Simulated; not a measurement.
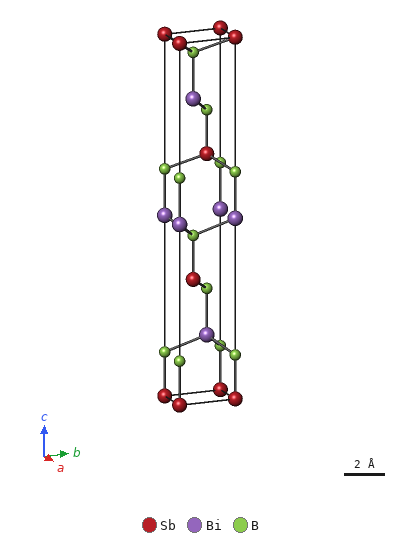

The structure as given in the input (ball-and-stick view of the cell 3 times as large as that of the calculation, set on its symmetry axes, seen slightly off an axis). Near neighbours in the crystal (not all of them lie inside the picture): Sb has 4 B at 2.26 to 2.31 Å; Bi has 4 B at 2.34 to 2.39 Å; B has 1 Bi at 2.39 Å and 3 Sb at 2.31 Å; B has 3 Bi at 2.34 Å and 1 Sb at 2.26 Å.

# Single-point calculation, with input and output: BiSbB2

- system: BiSbB2 (4 atoms in the cell)
- method: DFT, r2SCAN, plane waves, PAW

The structure was built on a prototype by a generator; it need not be a known phase. The run did not end well. The geometry comes from this level: r2SCAN.

**Input**
```yaml
crystal:
  lattice:
    - [1.8966543455, 1.0950338969, 6.2017959645]
    - [-1.8966543455, 1.0950338969, 6.2017959645]
    - [0.0, -2.1900677938, 6.2017959645]
  atoms:
    - { symbol: Sb, position: [0.0003353192, 0.0003353192, 0.0003353192] }
    - { symbol: Bi, position: [0.4997085128, 0.4997085128, 0.4997085128] }
    - { symbol: B, position: [0.6281073361, 0.6281073361, 0.6281073361] }
    - { symbol: B, position: [0.1218488319, 0.1218488319, 0.1218488319] }
kpoints:
  mp_grid: { grid: [8, 8, 8] }
hamiltonian:
  xc: r2scan
scf:
  occupations: { method: fixed }
output:
  optics:
    e_range: [0, 10]
    de: 40
    sigma: 0.05
    scissors: 0.3
    scheme: gaussian
    bands: auto
```

Run on 4 threads of Arm Neoverse V1, 24 GiB of memory available, shared host.

Launch command:
```bash
dft run input.yaml --threads 4 --pin off --max-ram 3686MiB --backend cpu --events-out ev --progress --plain --runs-dir out
```

**Log**
```
basis.fft_grid_basis auto: the FFT boxes are laid along the combinations [[1, 0, -1], [0, 1, -1], [0, 0, 1]] of the cell's own vectors, 3.793, 3.793 and 6.577 Å long. The dense box has 30×30×48 points. Along the cell's own vectors, as sized, it would have 48×48×48, 2.56 times as many. Of the 6 symmetry operations that the crystal satisfies within crystal.symmetry.tolerance (time reversal apart; of a slab, those that keep its plane) the dense box along the cell's own vectors carries 6, and the one as laid loses 4 of those. basis.fft_grid_basis: typed keeps the cell's own vectors: state it where this run's energies or levels are differenced outside the engine with another run's, or held beside a run that keeps those vectors.
Engine: dft, aarch64-unknown-linux-gnu
Pseudopotentials: kind: paw
Pseudopotential: Sb, paw, valence charge 15, recommended cutoff 500 eV (meta_gga), Sb.paw
Pseudopotential: Bi, paw, valence charge 15, recommended cutoff 500 eV (meta_gga), Bi.paw
Pseudopotential: B, paw, valence charge 3, recommended cutoff 500 eV (meta_gga), B.paw
Functional definition: r2SCAN
  parameter k0 = 0.174
  parameter k1 = 0.065
  parameter a1 = 4.9479
  exchange = r2scan_x(k0 = k0, k1 = k1, a1 = a1)
  correlation = r2scan_c
Crystal: 4 atoms, lattice volume = 77.283 Å³
Basis set: ecut = 500 eV, 1919 PW (Γ), FFT grids on a1−a3, a2−a3, a3, exchange–correlation on 120×120×192 points (64 copies of the dense FFT grid, shifted against one another)
Bands: 22, of which v1, the nominal top of the filled ones, is band 18 counted from 1 (17 counted from 0)
Symmetry: 6 space group operations
Space group: R3m (ITA 160), of the structure as read, at distance tolerance 4.3e-5 Å
k-points: 65 of 512 (time reversal used)
Non-local potential: Sb, projectors of the file, l = 0: 2, l = 1: 2, l = 2: 2, l = 3: 2
Non-local potential: Bi, projectors of the file, l = 0: 2, l = 1: 2, l = 2: 2, l = 3: 2
Non-local potential: B, projectors of the file, l = 0: 2, l = 1: 2, l = 2: 1
PAW form: soft (Blöchl's): semilocal exchange-correlation on the pseudo side does not see the compensation charge
PAW frozen core: Sb, regenerated for the run's functional (the file was generated under x = pbe(κ = 0.804, μ = 0.2195149727645171), c = pbe(β = 0.06672455060314922))
PAW frozen core: Bi, regenerated for the run's functional (the file was generated under x = pbe(κ = 0.804, μ = 0.2195149727645171), c = pbe(β = 0.06672455060314922))
PAW frozen core: B, regenerated for the run's functional (the file was generated under x = pbe(κ = 0.804, μ = 0.2195149727645171), c = pbe(β = 0.06672455060314922))
PAW one-centre angular grid: Sb, 590 points (default); XC on 160 Gauss nodes
PAW one-centre angular grid: Bi, 590 points (default); XC on 160 Gauss nodes
PAW one-centre angular grid: B, 302 points (default); XC on 160 Gauss nodes
Initial density: superposition of atomic densities (neutral atoms: chi_scale 0, normalization atom), corrected by the library's trained network
Initial wavefunctions: pseudopotential atomic-orbital guess
Functional: x = r2scan, c = r2scan; τ floored in thin density (d = 2e-4 eV/Å³)
SCF iter   1: F=—  HF=-19221.068285 eV  |F-HF|=—  |Δ(HF+E_count)|=         —  Δρ=6.08e-3  dr2=3.36e-2  dr2_τ=1.36e-1  ethr=1.77e-3  ⟨swp⟩=4.9  Hψ=6173  notcnv=0  defer=123
preconditioner: auto → Resta (q_TF=auto, 2.402 Å⁻¹)  ε∞=4.2  [insulator: Δε(μ)=0.680 eV  Ē_g=9.381 eV  n_scr=22 (ndim 8)  ℏωp=16.9 eV  f_vac=0.007  ε∞_Penn≈4.2]
SCF iter   2: F=—  HF=-19221.104122 eV  |F-HF|=—  |Δ(HF+E_count)|=   3.58e-2  Δρ=2.64e-3  dr2=4.87e-3  dr2_τ=1.34e-4  ethr=9.32e-5  ⟨swp⟩=2.1  Hψ=2609  notcnv=0  defer=130
SCF iter   3: F=—  HF=-19221.103891 eV  |F-HF|=—  |Δ(HF+E_count)|=   2.31e-4  Δρ=8.56e-4  dr2=4.40e-4  dr2_τ=8.62e-6  ethr=1.35e-5  ⟨swp⟩=2.1  Hψ=1907  notcnv=0  defer=130
SCF iter   4: F=—  HF=-19221.103948 eV  |F-HF|=—  |Δ(HF+E_count)|=   5.71e-5  Δρ=1.82e-4  dr2=3.96e-5  dr2_τ=7.21e-7  ethr=1.22e-6  ⟨swp⟩=2.7  Hψ=2562  notcnv=0  defer=130
SCF iter   5: F=—  HF=-19221.103953 eV  |F-HF|=—  |Δ(HF+E_count)|=   5.08e-6  Δρ=6.35e-5  dr2=4.20e-6  dr2_τ=4.42e-8  ethr=1.10e-7  ⟨swp⟩=2.6  Hψ=2483  notcnv=0  defer=30
SCF iter   6: F=—  HF=-19221.103957 eV  |F-HF|=—  |Δ(HF+E_count)|=   3.69e-6  Δρ=1.29e-5  dr2=2.53e-7  dr2_τ=1.16e-8  ethr=1.17e-8  ⟨swp⟩=2.3  Hψ=2166  notcnv=0  defer=5
SCF iter   7: F=—  HF=-19221.103958 eV  |F-HF|=—  |Δ(HF+E_count)|=   1.25e-6  Δρ=5.82e-6  dr2=2.54e-8  dr2_τ=6.72e-10  ethr=7.03e-10  ⟨swp⟩=2.9  Hψ=2539  notcnv=0  defer=1
SCF iter   8: F=—  HF=-19221.103958 eV  |F-HF|=—  |Δ(HF+E_count)|=  1.31e-10  Δρ=1.12e-6  dr2=7.64e-10  dr2_τ=2.69e-11  ethr=7.07e-11  ⟨swp⟩=2.0  Hψ=2599  notcnv=0  defer=1
SCF iter   9: F=—  HF=-19221.103958 eV  |F-HF|=—  |Δ(HF+E_count)|=  2.47e-10  Δρ=1.64e-7  dr2=2.40e-11  dr2_τ=9.07e-13  ethr=2.12e-12  ⟨swp⟩=2.0  Hψ=2595  notcnv=0  defer=1
SCF iter  10: F=-19221.103958 eV  HF=-19221.103958 eV  |F-HF|=1.09e-11  |Δ(HF+E_count)|=  7.28e-12  Δρ=4.00e-8  dr2=8.12e-13  dr2_τ=6.51e-14  ethr=1.00e-12  ⟨swp⟩=5.0  Hψ=5095  notcnv=0
SCF 1 converged in 10 iterations: F = -19221.103958 eV  dr2 = 8.12e-13
  greatest PAW one-centre occupation: 0.993 electrons in one spin orbital (limit 2), on the Sb atom at site 0 (counted from 0), in its partial waves of l = 2
```

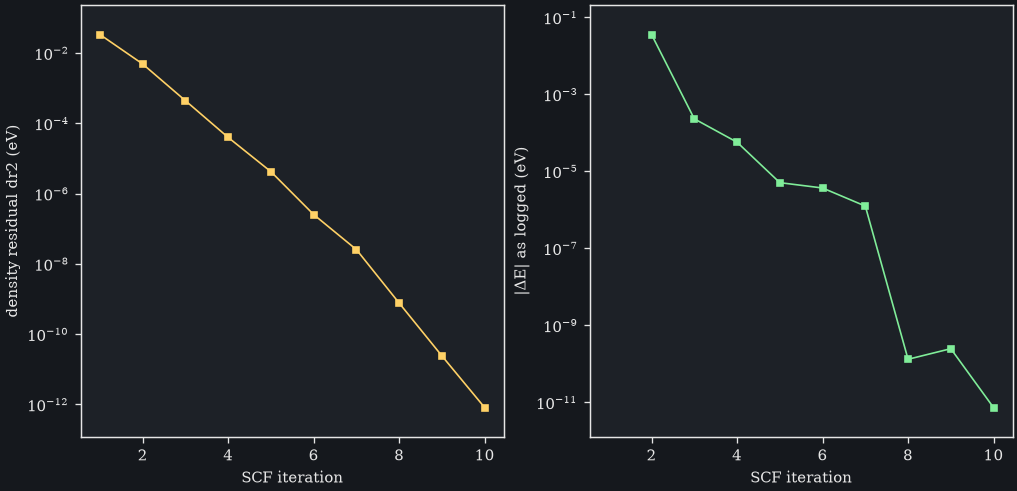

Convergence of the self-consistent field: density residual dr2 and size of the energy change against the SCF iteration. The run ended after 10 iterations.

```
NSCF: frozen V_eff on 65 k-points
Optics k sum: 0 of 65 k-points
Optics k sum: 4 of 65 k-points
Optics k sum: 7 of 65 k-points
Optics k sum: 10 of 65 k-points
Optics k sum: 13 of 65 k-points
Optics k sum: 17 of 65 k-points
Optics k sum: 20 of 65 k-points
Optics k sum: 23 of 65 k-points
Optics k sum: 26 of 65 k-points
Optics k sum: 30 of 65 k-points
Optics k sum: 33 of 65 k-points
Optics k sum: 36 of 65 k-points
Optics k sum: 39 of 65 k-points
Optics k sum: 43 of 65 k-points
Optics k sum: 46 of 65 k-points
Optics k sum: 49 of 65 k-points
Optics k sum: 52 of 65 k-points
Optics k sum: 56 of 65 k-points
Optics k sum: 59 of 65 k-points
Optics k sum: 62 of 65 k-points
Optics k sum: 65 of 65 k-points
Optics k sum: 0 of 65 k-points
```

**What the run reported**

```json
{"quantity": "outcome", "value": "stopped at the time limit"}
{"quantity": "space group (tolerance 0.01 Å)", "value": "R3m (160)"}
{"quantity": "wall time", "value": "2.1 min (CPU time 5.6 min)"}
{"quantity": "peak memory", "value": "1.5 GiB"}
```

**Diagnosis**

Some settings of this run were drawn to be unusual or wrong. The run was cut off by its time limit, so the output is incomplete.
